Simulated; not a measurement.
# Cl₂H₄Si₂: what the fields show

```yaml
atoms:
  - { symbol: Si, position_ang: [0.4058, 0.0306, -0.0600] }
  - { symbol: Si, position_ang: [1.0124, -0.0137, 2.1986] }
  - { symbol: H, position_ang: [-0.2142, -0.2030, 3.0030] }
  - { symbol: H, position_ang: [1.9508, -1.1341, 2.4374] }
  - { symbol: H, position_ang: [1.6626, 1.2662, 2.5622] }
  - { symbol: H, position_ang: [1.5233, 0.1928, -1.0063] }
  - { symbol: Cl, position_ang: [-0.9000, 1.6040, -0.3634] }
  - { symbol: Cl, position_ang: [-0.5495, -1.7428, -0.5238] }
```

Level of theory: RKS BHLYP/def2-SVP.

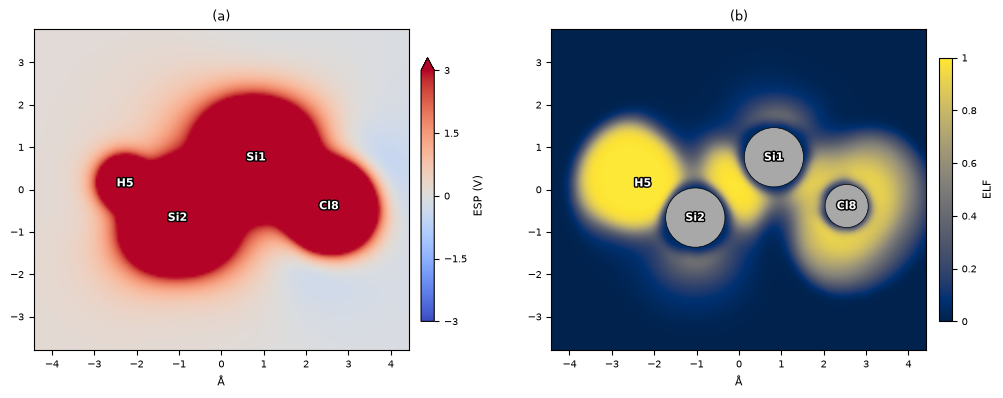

Figure 1. (a) molecular electrostatic potential; (b) ELF on the plane of atoms Si2, Si1 and Cl8. Grey discs cover the atomic cores in the ELF map.

**What does the map show?**

The section cuts through Si, H and Cl sites. Si–Cl (2.07 Å): the ELF peaks at about 0.90 between the atoms (a shared but strongly polarised pair). Si–Si (2.34 Å): the ELF peaks at about 1 between the atoms (a covalent bond). Si–H (1.48 Å): the ELF climbs to about 1 towards the hydrogen, as it does in any bond to H. The ELF also peaks beside Cl8, away from the bonds: lone-pair regions. In this plane, outside the dense part of the molecule, the potential is most negative (−0.4 V) near Cl8.

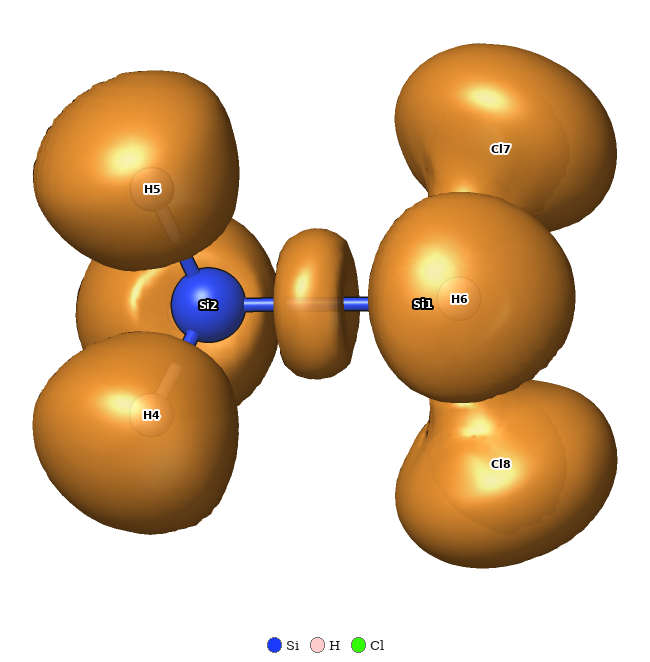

Figure 2. Isosurface of the electron localisation function at 0.8 (orange), seen across its widest extent. Core shells and regions of very low density are left out.

**Identify the bonds, lone pairs and shells in this picture.**

The surface consists of one region between bonded Si–Si atoms (shared pairs), four regions around hydrogen nuclei and two regions on Cl in which the atom's valence shell and bonds are merged.

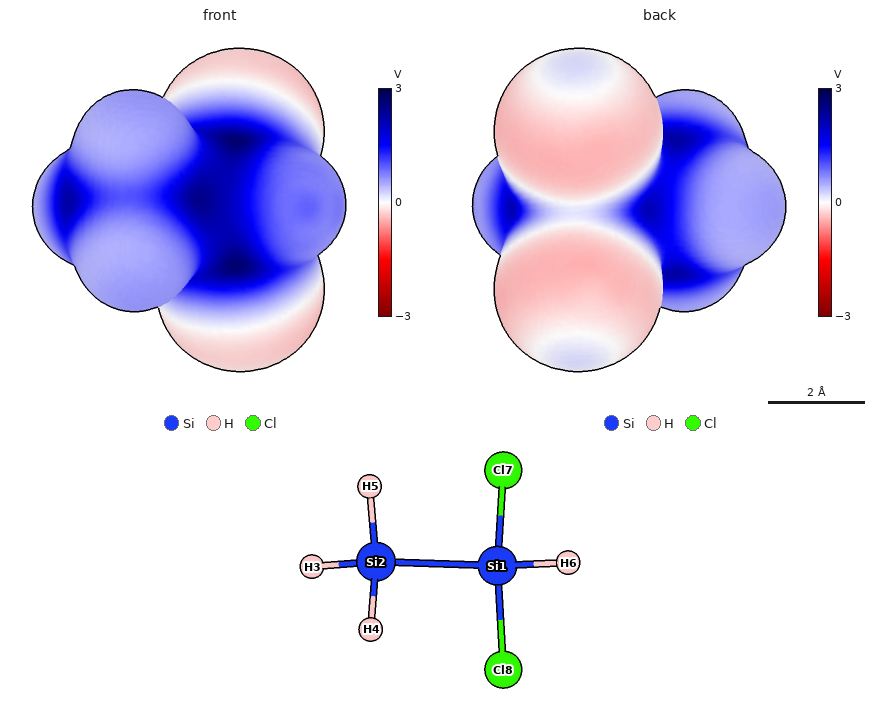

Figure 3. The electrostatic potential painted on the density surface at 0.004 e/bohr³, seen from the front and from behind; red is negative and blue positive. The bare structure is drawn below in the same view.

**Which sites attract a positive test charge, and which a negative one?**

A positive charge is drawn to the negative regions and a negative charge to the positive ones. The most negative region (about −0.4 V, or −9 kcal/mol for a unit charge) lies over Cl7 and Cl8, the most positive (about +2.6 V, or +60 kcal/mol for a unit charge) over Si1. Cl7 shows a σ-hole: about +0.2 V at the tip opposite its bond, against about −0.3 V on its flanks. Cl8 shows a σ-hole: about +0.2 V at the tip opposite its bond, against about −0.3 V on its flanks.

Timing: the BHLYP/def2-SVP relaxation behind this (8 atoms in its input) needed 19 s on 2 threads of Arm Neoverse V1, with a peak memory of 0.2 GiB. Command: `dft run input.yaml --threads 2 --pin off --max-ram 3072MiB --backend cpu --events-out ev --progress --plain --runs-dir out`. The host was shared, and the program was a development build.
